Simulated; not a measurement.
# CH₃AlClLi: what the fields show

```xyz
7

Li   -0.8790    0.7021   -1.3879
C    -0.4136    0.7070    0.5860
Al    0.7524   -0.6618    0.1502
Cl   -0.0665   -1.4583   -1.7716
H    -0.1448    1.4393    1.3442
H    -1.4775    0.4434    0.6903
H     2.2291   -1.1717    0.3888
```

Geometry: PBE0-D4/def2-TZVP.

Theory: RKS PBE0-D4/def2-TZVPP.

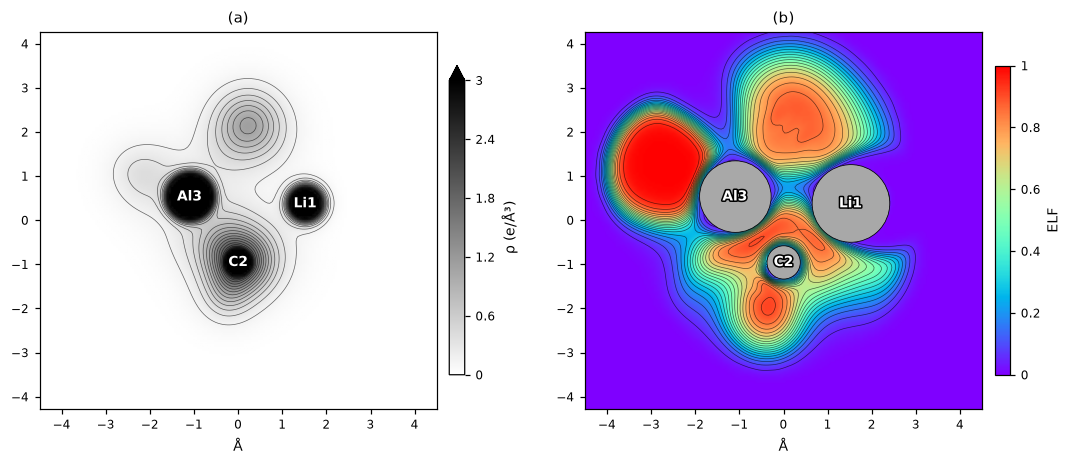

Figure 1. (a) electron density; (b) electron localisation function on the plane of atoms Li1, C2 and Al3. Grey discs cover the atomic cores in the ELF map.

**Describe what can be read from this map.**

The section cuts through Li, C and Al sites.
C–Al (1.85 Å): ρ at the midpoint is about 0.79 e/Å³; the ELF peaks at about 0.90 between the atoms; a shared but strongly polarised pair.
C–Li (2.03 Å): the density is about 0.4 e/Å³ at the midpoint; the ELF peaks at about 0.85 in the valence shell of C, 0.8 Å from its nucleus, and is about 0.75 at the midpoint.

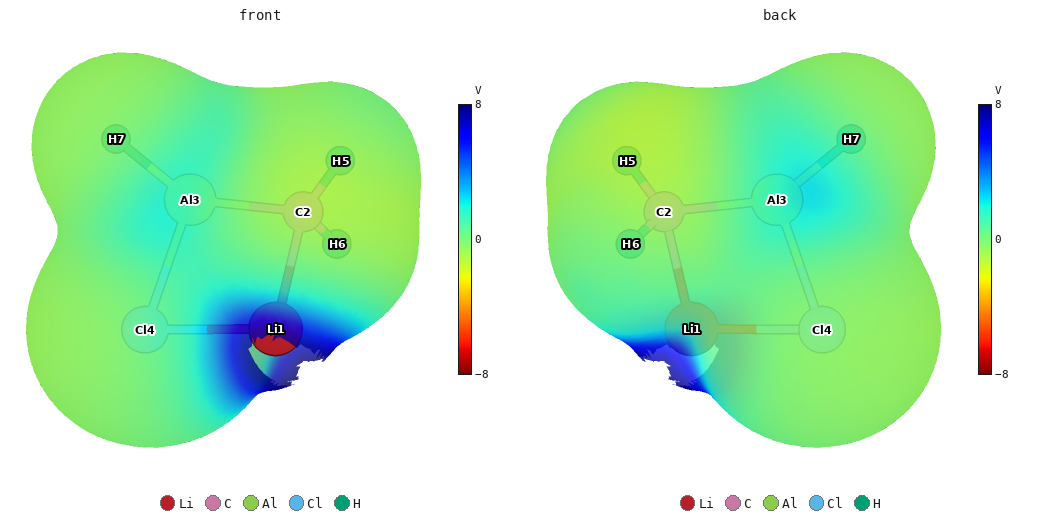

Figure 2. The electrostatic potential painted on the density surface at 0.002 e/bohr³, seen from the front and from behind; red is negative and blue positive.

**Describe the electrostatic potential map.**

The most negative region (about −1.3 V) lies over C2, the most positive (about +7.7 V) over Li1.

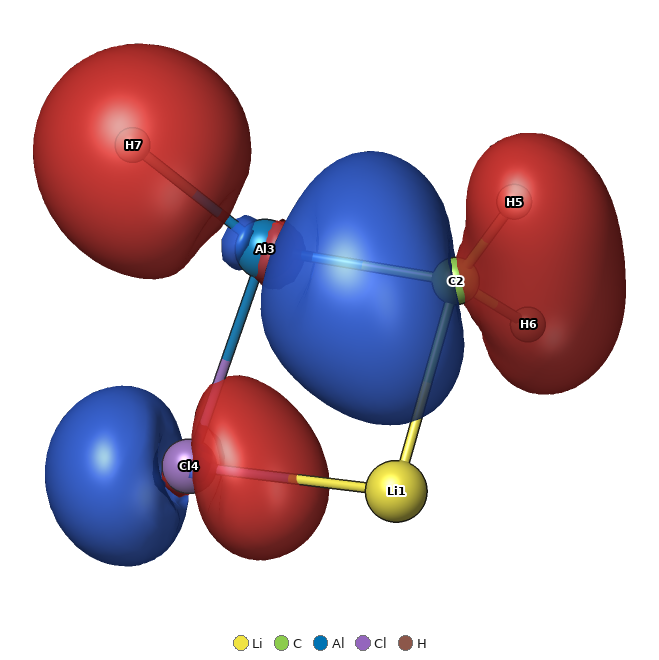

Figure 3. The HOMO−1 at ±0.1 Å⁻³ᐟ² (red and blue are the two phases), seen at a tilt.

**Where does this orbital lie, and at what energy?**

By Hirshfeld shares it lies mainly on C2 (about 40 %), Al3 (about 20 %), Cl4 (about 15 %) and H7 (about 15 %). Its energy is −8.03 eV.

The PBE0-D4/def2-TZVPP run behind this (7 atoms in its input) took 2.4 s of wall time on 2 threads of Arm Neoverse V2. Command: `dft run in.yaml --threads 2 --pin off --events-out ev --progress --plain --max-ram 4352MiB`. The host was shared with other jobs. The program was a development build.
